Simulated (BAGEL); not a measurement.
**One shape, several levels: triplet C5H6**

Wanted: a comparison of 5 runs (UHF/STO-3G, UHF/3-21G, ROHF/6-31G*, ROHF/def2-SVP, UHF/def2-SVP) of triplet C5H6. 

The calculation is run with BAGEL 1.2.2.

1 further run of the same task is left out (set aside as unsound or not needed). Runs told in other sessions of the task aren't counted.

## 1. The molecule

C5H6: 11 atoms, total charge 0, spin state triplet. As SMILES of the parent species, `C#CC1CC1`. Geometry: relaxed at PBE0-D4/def2-TZVP. That shape belongs to the parent species and isn't relaxed for this state.

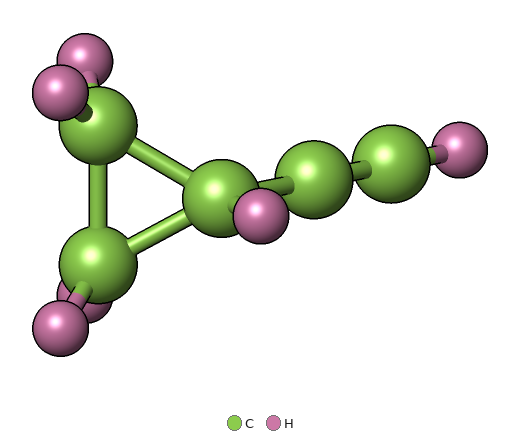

Viewed from a chosen angle; carbon green, hydrogen pink.

## 2. A single-point energy at UHF/STO-3G (density fitting with cc-pvqz-jkfit) (run 1)

Input file calc.json:

```json
{ "bagel": [

{
  "title": "molecule",
  "basis": "sto-3g",
  "df_basis": "cc-pvqz-jkfit",
  "angstrom": true,
  "geometry": [
    { "atom": "C", "xyz": [   -0.880050,    2.330670,    0.192200 ] },
    { "atom": "C", "xyz": [   -0.254180,    1.307990,    0.273320 ] },
    { "atom": "C", "xyz": [    0.486500,    0.087680,    0.365950 ] },
    { "atom": "C", "xyz": [   -0.242610,   -1.233110,    0.349850 ] },
    { "atom": "C", "xyz": [    0.570800,   -0.827780,   -0.830320 ] },
    { "atom": "H", "xyz": [   -1.432660,    3.237020,    0.121880 ] },
    { "atom": "H", "xyz": [    1.369910,    0.139390,    0.993060 ] },
    { "atom": "H", "xyz": [    0.137270,   -2.012830,    0.997560 ] },
    { "atom": "H", "xyz": [   -1.320260,   -1.192890,    0.263260 ] },
    { "atom": "H", "xyz": [    1.516390,   -1.325460,   -1.003400 ] },
    { "atom": "H", "xyz": [    0.048890,   -0.510660,   -1.723360 ] }
  ]
},
{ "title": "uhf", "nopen": 2 },
{ "title": "print", "file": "orbitals.molden", "orbitals": true }

]}
```

Launch:

```bash
$ BAGEL_NUM_THREADS=1 BAGEL calc.json > calc.out
```

Standard output:

```text
* using 1 threads per process

  ===============================================================
  ===============================================================

  *** Geometry ***

  { "atom" : "C", "xyz" : [     -1.663053,      4.404328,      0.363205 ] },
  { "atom" : "C", "xyz" : [     -0.480331,      2.471743,      0.516500 ] },
  { "atom" : "C", "xyz" : [      0.919352,      0.165691,      0.691545 ] },
[... 7 lines of this table left out ...]
  { "atom" : "H", "xyz" : [      0.092389,     -0.965008,     -3.256678 ] },

  Number of auxiliary basis functions:      836

  Since a DF basis is specified, we compute 2- and 3-index integrals:
    o Being stored without compression. Storage requirement is 0.006 GB

  Number of basis functions:       31
  Number of electrons      :       36

    * METHOD: MOLECULE                             0.74

  *** Open-shell HF ***

  === Nuclear Repulsion ===
   148.0693349678

      * DIIS with orbital gradients will be used.

  === UHF iteration (sto-3g) ===
      0       -190.03238780          0.02728678           0.10
      1       -190.12491046          0.01347313           0.10
      2       -190.15892936          0.00709826           0.10
[... 45 lines of this table left out ...]
     48       -190.17533126          0.00000001           0.09
    * SCF iteration converged.

    * S^2 (UHF) is 2.0285

    * Permanent dipole moment:
           (   -0.014795,     0.025058,    -0.001575) a.u.

    * METHOD: UHF                                  4.55

    * METHOD: PRINT                                0.00

  ===============================================================
```

Run time: 5.7 s. Hardware: 1 thread of Arm Neoverse V1, shared host; peak memory 0.082 GiB.

## 3. The energy at UHF/3-21G (density fitting with cc-pvqz-jkfit) (run 2)

Input file input.json:

```json
{ "bagel" : [

{
  "title" : "molecule",
  "basis" : "3-21g",
  "df_basis" : "cc-pvqz-jkfit",
  "angstrom" : true,
  "geometry" : [
    { "atom" : "C", "xyz" : [   -0.880050,    2.330670,    0.192200 ] },
    { "atom" : "C", "xyz" : [   -0.254180,    1.307990,    0.273320 ] },
    { "atom" : "C", "xyz" : [    0.486500,    0.087680,    0.365950 ] },
    { "atom" : "C", "xyz" : [   -0.242610,   -1.233110,    0.349850 ] },
    { "atom" : "C", "xyz" : [    0.570800,   -0.827780,   -0.830320 ] },
    { "atom" : "H", "xyz" : [   -1.432660,    3.237020,    0.121880 ] },
    { "atom" : "H", "xyz" : [    1.369910,    0.139390,    0.993060 ] },
    { "atom" : "H", "xyz" : [    0.137270,   -2.012830,    0.997560 ] },
    { "atom" : "H", "xyz" : [   -1.320260,   -1.192890,    0.263260 ] },
    { "atom" : "H", "xyz" : [    1.516390,   -1.325460,   -1.003400 ] },
    { "atom" : "H", "xyz" : [    0.048890,   -0.510660,   -1.723360 ] }
  ]
},
{ "title" : "uhf", "nopen" : 2 },
{ "title" : "print", "file" : "orbitals.molden", "orbitals" : true }

]}
```

Launch:

```bash
$ BAGEL_NUM_THREADS=1 BAGEL input.json > input.out
```

Standard output:

```text
* using 1 threads per process

  ===============================================================
  ===============================================================

  *** Geometry ***

  { "atom" : "C", "xyz" : [     -1.663053,      4.404328,      0.363205 ] },
  { "atom" : "C", "xyz" : [     -0.480331,      2.471743,      0.516500 ] },
  { "atom" : "C", "xyz" : [      0.919352,      0.165691,      0.691545 ] },
[... 7 lines of this table left out ...]
  { "atom" : "H", "xyz" : [      0.092389,     -0.965008,     -3.256678 ] },

  Number of auxiliary basis functions:      836

  Since a DF basis is specified, we compute 2- and 3-index integrals:
    o Being stored without compression. Storage requirement is 0.022 GB

  Number of basis functions:       57
  Number of electrons      :       36

    * METHOD: MOLECULE                             0.73

  *** Open-shell HF ***

  === Nuclear Repulsion ===
   148.0693349678

      * DIIS with orbital gradients will be used.

  === UHF iteration (3-21g) ===
      0       -191.32254080          0.03275238           0.17
      1       -191.42314944          0.01071855           0.17
      2       -191.44576644          0.00546661           0.17
[... 68 lines of this table left out ...]
     71       -191.46221470          0.00000001           0.16
    * SCF iteration converged.

    * S^2 (UHF) is 2.0258

    * Permanent dipole moment:
           (   -0.046315,     0.121614,     0.007260) a.u.

    * METHOD: UHF                                 12.60

    * METHOD: PRINT                                0.01

  ===============================================================
```

Run time: 14 s. Hardware: 1 thread of Arm Neoverse V1, shared host; peak memory 0.12 GiB.

Runs 3 to 4 aren't shown in full; the table further down has their settings and results.

## 4. A single-point energy at UHF/def2-SVP (density fitting with cc-pvqz-jkfit) (run 5)

Input file job.json:

```json
{ "bagel" : [

{
  "title" : "molecule",
  "basis" : "svp",
  "df_basis" : "cc-pvqz-jkfit",
  "angstrom" : true,
  "geometry" : [
    { "atom" : "C", "xyz" : [   -0.880050,    2.330670,    0.192200 ] },
    { "atom" : "C", "xyz" : [   -0.254180,    1.307990,    0.273320 ] },
    { "atom" : "C", "xyz" : [    0.486500,    0.087680,    0.365950 ] },
    { "atom" : "C", "xyz" : [   -0.242610,   -1.233110,    0.349850 ] },
    { "atom" : "C", "xyz" : [    0.570800,   -0.827780,   -0.830320 ] },
    { "atom" : "H", "xyz" : [   -1.432660,    3.237020,    0.121880 ] },
    { "atom" : "H", "xyz" : [    1.369910,    0.139390,    0.993060 ] },
    { "atom" : "H", "xyz" : [    0.137270,   -2.012830,    0.997560 ] },
    { "atom" : "H", "xyz" : [   -1.320260,   -1.192890,    0.263260 ] },
    { "atom" : "H", "xyz" : [    1.516390,   -1.325460,   -1.003400 ] },
    { "atom" : "H", "xyz" : [    0.048890,   -0.510660,   -1.723360 ] }
  ]
},
{ "title" : "uhf", "charge" : 0, "nopen" : 2 },
{ "title" : "print", "file" : "orbitals.molden", "orbitals" : true }

]}
```

Launch:

```bash
$ BAGEL_NUM_THREADS=1 BAGEL job.json > job.out
```

Standard output:

```text
* using 1 threads per process

  ===============================================================
  ===============================================================

  *** Geometry ***

  { "atom" : "C", "xyz" : [     -1.663053,      4.404328,      0.363205 ] },
  { "atom" : "C", "xyz" : [     -0.480331,      2.471743,      0.516500 ] },
  { "atom" : "C", "xyz" : [      0.919352,      0.165691,      0.691545 ] },
[... 7 lines of this table left out ...]
  { "atom" : "H", "xyz" : [      0.092389,     -0.965008,     -3.256678 ] },

  Number of auxiliary basis functions:      836

  Since a DF basis is specified, we compute 2- and 3-index integrals:
    o Being stored without compression. Storage requirement is 0.067 GB

  Number of basis functions:      100
  Number of electrons      :       36

    * METHOD: MOLECULE                             0.88

  *** Open-shell HF ***

  === Nuclear Repulsion ===
   148.0693349678

      * DIIS with orbital gradients will be used.

  === UHF iteration (svp) ===
      0       -192.21180785          0.02536006           0.31
      1       -192.36245406          0.01022680           0.35
      2       -192.39094004          0.00452939           0.33
[... 36 lines of this table left out ...]
     39       -192.40854107          0.00000001           0.31
    * SCF iteration converged.

    * S^2 (UHF) is 2.0262

    * Permanent dipole moment:
           (   -0.065504,     0.141492,     0.003033) a.u.

    * METHOD: UHF                                 12.93

    * METHOD: PRINT                                0.03

  ===============================================================
```

Wall time 14 s (1 thread of Arm Neoverse V1, shared host); peak memory 0.21 GiB.

## 5. All runs side by side

| run | level | energy (Eh) | dipole moment (D) | ⟨S²⟩ | wall time |
| --- | --- | --- | --- | --- | --- |
| 1 | UHF/STO-3G (density fitting with cc-pvqz-jkfit) | -190.175331 | 0.07 | 2.029 | 5.7 s |
| 2 | UHF/3-21G (density fitting with cc-pvqz-jkfit) | -191.462215 | 0.33 | 2.026 | 14 s |
| 3 | ROHF/6-31G* (density fitting with cc-pvqz-jkfit, spherical functions) | -192.537306 | 0.23 | 2.000 | 12 s |
| 4 | ROHF/def2-SVP (density fitting with cc-pvqz-jkfit) | -192.399897 | 0.38 | 2.000 | 17 s |
| 5 | UHF/def2-SVP (density fitting with cc-pvqz-jkfit) | -192.408541 | 0.40 | 2.026 | 14 s |

## 6. Outcome

| quantity | value |
| --- | --- |
| run 5: total energy | -192.40854 Eh |
| run 5: dipole moment | 0.40 D |
| run 5: ⟨S²⟩ | 2.026 |

**Reading.** The dipole moment (its size) runs from 0.07 D (UHF/STO-3G) to 0.40 D (UHF/def2-SVP). In run 1 the basis is minimal, so the values are rough. All runs together took 62 s, the longest 17 s.
